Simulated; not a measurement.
# Gate voltage at the highest density: graphene 5 layers, ABC

A layer charged from two gates alike needs a voltage that grows with the carrier density; the slope is e over the total capacitance.

**Method.** Plane waves with PAW datasets (the program's set soft_2), PBE-D3(BJ); isolated slab, charged sheets 5 Å from the outer atoms behind model barriers, atoms held, Fermi-Dirac smearing of 0.05 eV. The voltage is that of the gates (their mean) against the layer's Fermi level, from the uncharged case, which has no gap over 0.05 eV.

| run | added electrons (10¹³ per cm²) | gate voltage (V) |
| --- | --- | --- |
| run 1 | −1.00 | −0.45 |
| run 2 | −2.00 | −0.91 |
| run 3 | −4.00 | −1.76 |
| run 4 | −7.00 | −2.97 |
| run 5 | −11.00 | ? |

**Question.** What value belongs in the row marked “?”, and how far can the other rows tell?

A least-squares line through the 4 rows shown has slope 0.4183 and intercept −0.0585; no row lies more than 0.03 V off it. The capacitance is 1.602/0.4183 = 3.83 µF/cm², against 3.54 µF/cm² for plates 5 Å apart in vacuum on both sides; it is the larger, as where the added charge has its centre outside the outer atoms (not examined here). The line misses the origin, so the series is curved at low densities. At −11.00 it gives 0.4183 × (−11.00) + (−0.0585) = −4.66 V, beyond the rows fitted. Rounding and scatter of the rows alone allow about ±0.071 V there.

The run itself gives −4.54 V: a miss of +0.12 V, or 2.6 % of the value. The capacitance rises a little towards the highest density, as where a small density of states, a quantum capacitance in series, grows with doping.

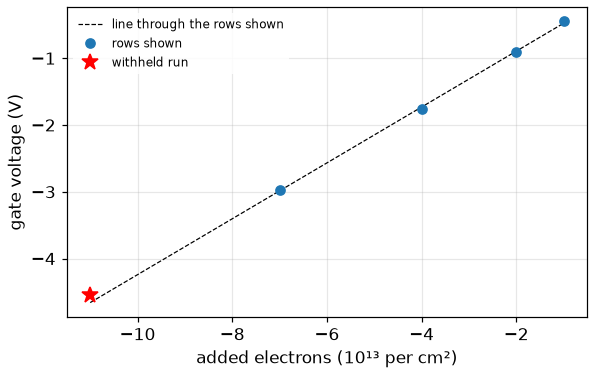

The fit and the withheld run.

Caveats: The gates are model sheets, not atoms, and low densities sample few k-points.

Measured cost of this study's runs, whether or not they are used above (PBE-D3(BJ), C, 10 atoms, cutoff 420 eV), all on 8 threads of Intel Xeon Platinum 8259CL at 2.50GHz (Skylake/Cascade Lake), shared host:

| run | charge | k-mesh | wall time |
| --- | --- | --- | --- |
| cell relaxation | 0 | 18×18×1 | 35 s |
| SCF, bands and DOS | 0 | 84×84×1 | 3 min |
| SCF and bands | +0.005262 | 84×84×1 | 3.3 min |
| SCF and bands | +0.010526 | 84×84×1 | 3.2 min |
| SCF and bands | +0.02105 | 84×84×1 | 3.3 min |
| SCF and bands | +0.036838 | 84×84×1 | 3.4 min |
| SCF and bands | +0.057888 | 84×84×1 | 3.2 min |
| SCF, bands and DOS | -0.010526 | 84×84×1 | 2.4 min |
| SCF, bands and DOS | -0.031576 | 84×84×1 | 2.3 min |
